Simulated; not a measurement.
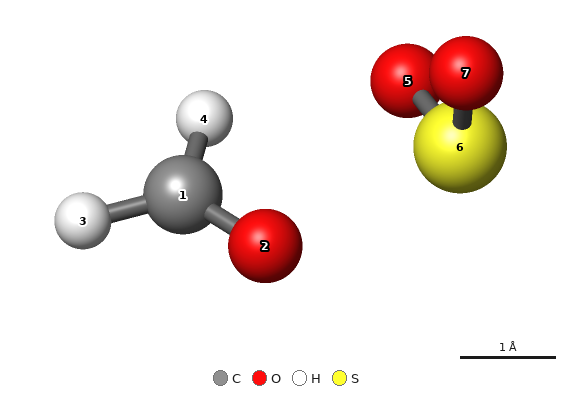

Starting structure of CH$_{2}$O$_{3}$S (coarse preliminary run). A ball-and-stick model, seen from a free direction.

Level of theory: RKS PBE-D4/def2-SVP.

Input
```yaml
crystal:
  periodic: [false, false, false]
  atoms:
    - {symbol: C, position_ang: [0.013000, -0.044300, -1.263900]}
    - {symbol: O, position_ang: [0.438600, 0.863500, -0.604300]}
    - {symbol: H, position_ang: [0.237900, -0.142900, -2.329400]}
    - {symbol: H, position_ang: [-0.625700, -0.823600, -0.822500]}
    - {symbol: O, position_ang: [-1.083400, -0.471200, 1.283000]}
    - {symbol: S, position_ang: [-0.127400, 0.551700, 1.642300]}
    - {symbol: O, position_ang: [1.146900, 0.066900, 2.094700]}
basis:
  gaussian: {orbitals: def2-SVP}
hamiltonian: {xc: pbe, dispersion: d4}
relax: {f_tol: 0.03, max_steps: 250}
```

Command:
```bash
dft run in.yaml --threads 4 --pin off --events-out ev --progress --plain --max-ram 9574MiB
```

Where does the relaxation end?

Answer. The energy falls by 6.85 kcal/mol in 6 accepted moves (8 points after the start). The largest force component goes from 2.9 to 0.017 eV/Å. The line search rejected the trial steps at points 2, 7 of the run, counted from 0. O7 moves most after the best rigid fit: 0.27 Å. By element the largest moves are O 0.27 Å, H 0.18 Å, S 0.12 Å, C 0.10 Å. Near-neighbour distances that change, for instance: O2–S6 2.338 → 2.642 Å, O5–S6 1.445 → 1.495 Å, S6–O7 1.437 → 1.485 Å, C1–H3 1.093 → 1.125 Å. Bond angles that change, for instance: O5–S6–O7 115.2° → 117.3°. The run took 7 s on 4 threads of Arm Neoverse V1, on a shared host.

Step by step:

| step | E − E(0), kcal/mol | largest force component, eV/Å | note |
| --- | --- | --- | --- |
| 0 | 0.00 | 2.9343 |  |
| 1 | -4.59 | 1.4589 |  |
| 2 | -0.55 | 2.6316 | rejected |
| 3 | -5.79 | 0.9611 |  |
| 4 | -6.59 | 0.3934 |  |
| 5 | -6.71 | 0.4600 |  |
| 6 | -6.85 | 0.0317 |  |
| 7 | -6.84 | 0.0456 | rejected |
| 8 | -6.85 | 0.0168 |  |

The structure at the end:

```xyz
7

C     0.0109   -0.0340   -1.3621
O     0.5560    0.8739   -0.7668
H     0.1355   -0.1579   -2.4731
H    -0.6339   -0.7842   -0.8201
O    -1.0716   -0.5438    1.3013
S    -0.1427    0.5343    1.7580
O     1.1456    0.1118    2.3627
```

After the run, drawn alike:

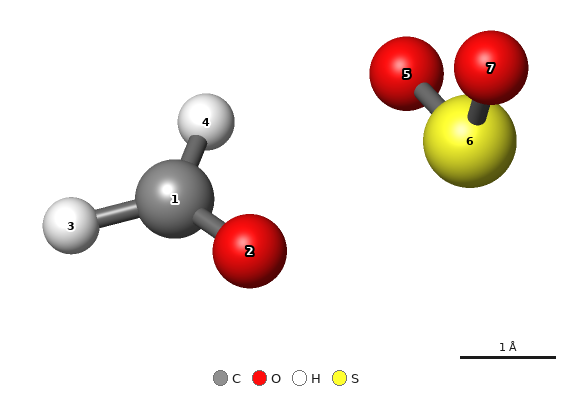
